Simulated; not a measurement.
A series of calculations on SiH5O3

**1. Relaxation**

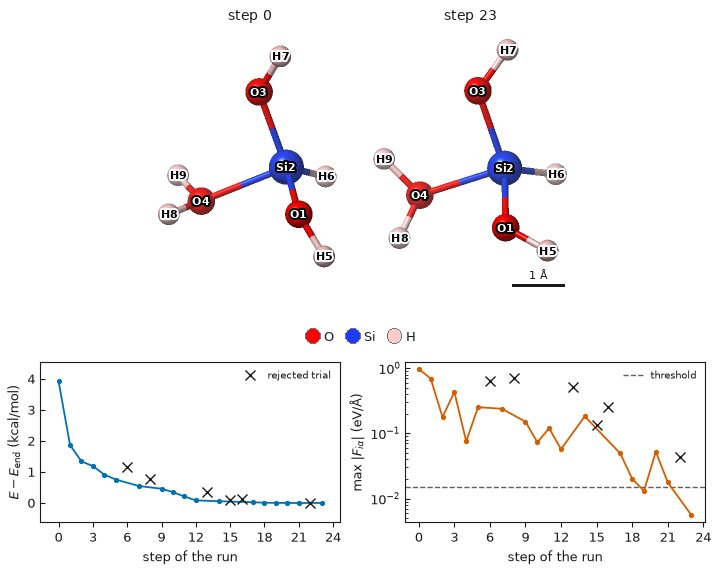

First and last geometry of a relaxation of SiH5O3 (charge +1), with the history of the run. A ball-and-stick model, seen at a tilt.

The run was meant to prepare an end point of a later path (torsion) calculation, from a guessed geometry; whether the relaxed structure still is that end point isn't judged here.

Theory: RKS PBE-D4/def2-SVP. Set-up: no spin polarisation; force threshold 0.015 eV/Å; at most 40 steps.

### What do the curves and the structures tell?

It converged. The largest move after the best rigid fit is that of H9, 0.70 Å. Largest moves by element: H 0.70 Å, O 0.37 Å, Si 0.05 Å. Among the contacts that change: O1–Si2 1.584 → 1.631 Å, Si2–H6 1.435 → 1.480 Å, Si2–O3 1.587 → 1.630 Å, O1–H5 0.955 → 0.975 Å. Bond angles that change, for instance: O4–Si2–H6 98.7° → 106.6°, Si2–O1–H5 131.8° → 124.5°, O1–Si2–O4 101.0° → 94.8°. Among other motions, groups turn about O1–Si2 by about 50°, Si2–O3 by about 50°, Si2–O4 by about 45°. The energy falls by 3.93 kcal/mol in 17 accepted moves (23 points after the start). The largest force component goes from 0.97 to 0.0056 eV/Å. The line search rejected the trial steps at points 6, 8, 13, 15, 16, 22 of the run, counted from 0. The forces were under the threshold at step 19 (counted from 0), but the run went on from there. Cost: 53 s on 1 thread of Arm Neoverse V1 (shared host), peak memory 0.11 GiB.

```csv
step,"E − E(0), kcal/mol","largest force component, eV/Å",note
0,0.00,0.9696,
1,-2.05,0.6936,
2,-2.58,0.1780,
3,-2.74,0.4299,
4,-3.01,0.0755,
5,-3.17,0.2524,
6,-2.78,0.6263,rejected
7,-3.38,0.2386,
8,-3.14,0.7160,rejected
9,-3.47,0.1513,
10,-3.58,0.0730,
11,-3.72,0.1198,
12,-3.84,0.0573,
13,-3.57,0.5166,rejected
14,-3.87,0.1825,
15,-3.82,0.1337,rejected
16,-3.81,0.2510,rejected
17,-3.90,0.0492,
18,-3.92,0.0202,
19,-3.92,0.0131,
20,-3.92,0.0525,
21,-3.92,0.0178,
22,-3.92,0.0429,rejected
23,-3.93,0.0056,
```

**2. Relaxation**

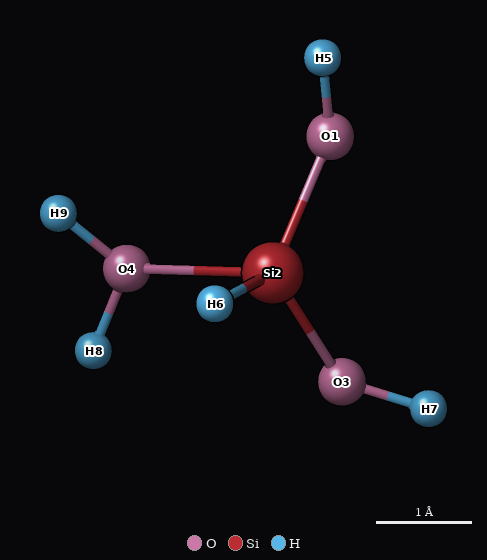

Starting structure of SiH₅O₃ (charge +1). Style: ball-and-stick. Shown at a tilt.

The run was meant to prepare an end point of a later path (torsion) calculation, from a guessed geometry; whether the relaxed structure still is that end point isn't judged here.

Level of theory: RKS PBE-D4/def2-SVP.

Input file:
```yaml
crystal:
  periodic: [false, false, false]
  atoms:
    - { symbol: O, position_ang: [-0.20471, 0.6699, -1.4666] }
    - { symbol: Si, position_ang: [0.15415, 0.53962, 0.07116] }
    - { symbol: O, position_ang: [1.53052, -0.20981, 0.31923] }
    - { symbol: O, position_ang: [-0.93583, -0.8872, 0.57103] }
    - { symbol: H, position_ang: [-0.83186, 1.22146, -1.92929] }
    - { symbol: H, position_ang: [-0.29672, 1.5034, 1.03338] }
    - { symbol: H, position_ang: [2.41431, 0.02365, 0.04262] }
    - { symbol: H, position_ang: [-0.65183, -1.37806, 1.3589] }
    - { symbol: H, position_ang: [-1.89101, -0.72751, 0.60117] }
total_charge: 1
basis:
  gaussian: { orbitals: def2-SVP }
hamiltonian:
  xc: pbe
  dispersion: d4
relax:
  f_tol: 0.015
  max_steps: 40
```

Run as
```bash
dft run input.yaml --threads 1 --pin off --max-ram 2048MiB --backend cpu --events-out ev --progress --plain --runs-dir out
```

Q: Where does the relaxation end?

A: The largest move after the best rigid fit is that of O1, 0.47 Å. Largest moves by element: O 0.47 Å, H 0.44 Å, Si 0.04 Å. Some distances before and after: Si2–H6 1.435 → 1.481 Å, O1–Si2 1.584 → 1.630 Å, Si2–O3 1.587 → 1.630 Å, O1–H5 0.955 → 0.975 Å. Bond angles that change, for instance: O4–Si2–H6 98.7° → 106.7°, Si2–O1–H5 131.8° → 124.7°, O1–Si2–O4 101.0° → 94.5°. Among other motions, groups turn about O1–Si2 by about 50°, Si2–O3 by about 50°. The energy falls by 5.80 kcal/mol in 27 accepted moves (30 points after the start). The largest force component goes from 0.89 to 0.01 eV/Å. The line search rejected the trial steps at points 19, 22, 27 of the run, counted from 0.

History of the run:

```json
{"step": "0", "E − E(0), kcal/mol": "0.00", "largest force component, eV/Å": "0.8924", "note": ""}
{"step": "1", "E − E(0), kcal/mol": "-2.76", "largest force component, eV/Å": "0.6112", "note": ""}
{"step": "2", "E − E(0), kcal/mol": "-3.78", "largest force component, eV/Å": "0.4166", "note": ""}
{"step": "3", "E − E(0), kcal/mol": "-4.43", "largest force component, eV/Å": "0.5842", "note": ""}
{"step": "4", "E − E(0), kcal/mol": "-4.45", "largest force component, eV/Å": "0.5088", "note": ""}
{"step": "5", "E − E(0), kcal/mol": "-4.50", "largest force component, eV/Å": "0.5638", "note": ""}
{"step": "6", "E − E(0), kcal/mol": "-5.11", "largest force component, eV/Å": "0.3254", "note": ""}
{"step": "7", "E − E(0), kcal/mol": "-5.20", "largest force component, eV/Å": "0.2055", "note": ""}
{"step": "8", "E − E(0), kcal/mol": "-5.26", "largest force component, eV/Å": "0.0482", "note": ""}
{"step": "9", "E − E(0), kcal/mol": "-5.29", "largest force component, eV/Å": "0.1219", "note": ""}
{"step": "10", "E − E(0), kcal/mol": "-5.31", "largest force component, eV/Å": "0.2662", "note": ""}
{"step": "11", "E − E(0), kcal/mol": "-5.34", "largest force component, eV/Å": "0.1318", "note": ""}
{"step": "12", "E − E(0), kcal/mol": "-5.36", "largest force component, eV/Å": "0.0485", "note": ""}
{"step": "13", "E − E(0), kcal/mol": "-5.38", "largest force component, eV/Å": "0.1240", "note": ""}
{"step": "14", "E − E(0), kcal/mol": "-5.39", "largest force component, eV/Å": "0.1118", "note": ""}
{"step": "15", "E − E(0), kcal/mol": "-5.41", "largest force component, eV/Å": "0.1540", "note": ""}
{"step": "16", "E − E(0), kcal/mol": "-5.42", "largest force component, eV/Å": "0.1895", "note": ""}
{"step": "17", "E − E(0), kcal/mol": "-5.46", "largest force component, eV/Å": "0.2072", "note": ""}
{"step": "18", "E − E(0), kcal/mol": "-5.53", "largest force component, eV/Å": "0.6820", "note": ""}
{"step": "19", "E − E(0), kcal/mol": "-2.73", "largest force component, eV/Å": "2.2391", "note": "rejected"}
{"step": "21", "E − E(0), kcal/mol": "-5.73", "largest force component, eV/Å": "0.0659", "note": ""}
{"step": "22", "E − E(0), kcal/mol": "-5.69", "largest force component, eV/Å": "0.3036", "note": "rejected"}
{"step": "23", "E − E(0), kcal/mol": "-5.76", "largest force component, eV/Å": "0.0485", "note": ""}
{"step": "24", "E − E(0), kcal/mol": "-5.77", "largest force component, eV/Å": "0.0674", "note": ""}
{"step": "25", "E − E(0), kcal/mol": "-5.80", "largest force component, eV/Å": "0.0235", "note": ""}
{"step": "26", "E − E(0), kcal/mol": "-5.80", "largest force component, eV/Å": "0.0487", "note": ""}
{"step": "27", "E − E(0), kcal/mol": "-5.79", "largest force component, eV/Å": "0.1520", "note": "rejected"}
{"step": "28", "E − E(0), kcal/mol": "-5.80", "largest force component, eV/Å": "0.0420", "note": ""}
{"step": "29", "E − E(0), kcal/mol": "-5.80", "largest force component, eV/Å": "0.0203", "note": ""}
{"step": "30", "E − E(0), kcal/mol": "-5.80", "largest force component, eV/Å": "0.0102", "note": ""}
```

The structure at the end:

```xyz
9

O    -0.6474    0.5561   -1.3679
Si    0.1231    0.5690    0.0688
O     1.4705   -0.3344    0.2313
O    -0.9834   -0.7038    0.8400
H    -0.7506    1.3325   -1.9487
H     0.0086    1.7907    0.8978
H     2.3714    0.0237    0.3350
H    -0.5397   -1.4911    1.2342
H    -1.7655   -0.9873    0.3111
```

After the run, drawn alike:

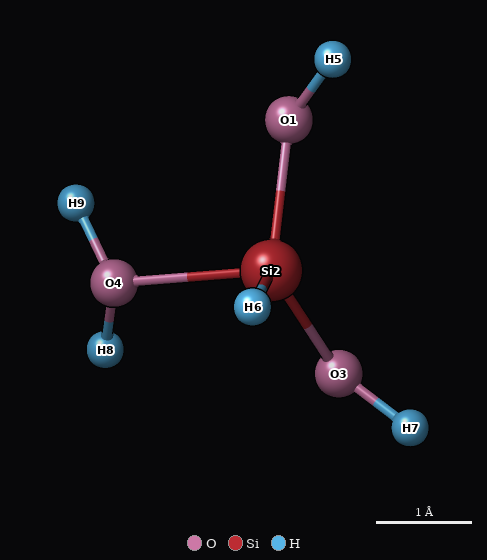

**3. Path**

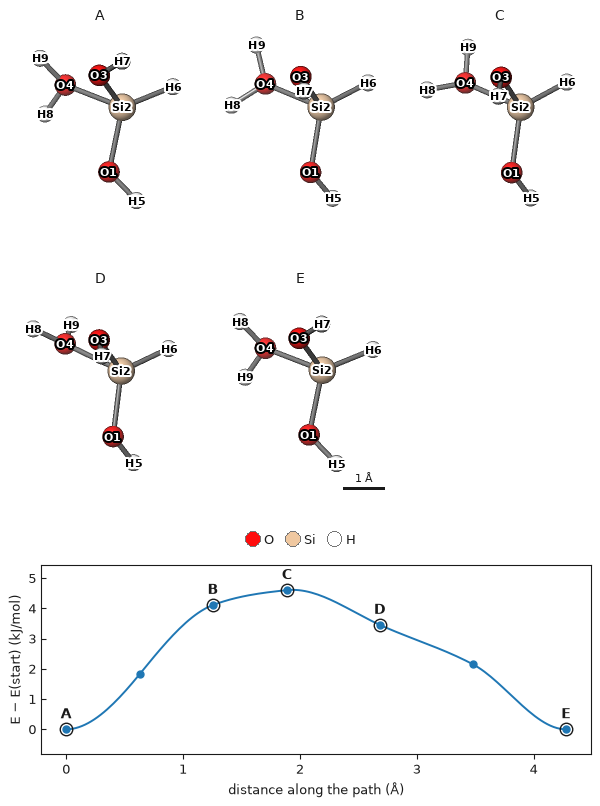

A search for the minimum-energy path of SiH5O3 (charge +1) by the nudged elastic band. Images are numbered from 0 (start) to 6 (end). Frames A to E are images 0, 2, 3, 4, 6. A ball-and-stick model, seen from a free direction.

Method: RKS PBE-D4/def2-SVP. Set-up: 5 movable images; climbing image; force threshold 0.03 eV/Å; iteration limit 60; starting path through a guess of the saddle point.

Q: What happens along the path, and what is the barrier?

A: The motion is a rotation about the Si2–O4 bond. No bond forms or breaks between the ends. Among the angles between lasting bonds that change up to the highest image: O4–Si2–H6 106.6° → 96.9°, O1–Si2–O4 94.8° → 102.6°. The barrier is about 4.61 kJ/mol in both directions, with image 3 at the top; the ends have the same energy. The band converged in 16 iterations. The largest component of the band force went from 37 to 0.026 eV/Å. The climbing image converged on the top of the path. Its vibrational analysis gives one imaginary mode (101i cm⁻¹), as a transition state must have.

Cost: 2.8 min on 1 thread of Arm Neoverse V1, on a shared host, peak memory 0.12 GiB.
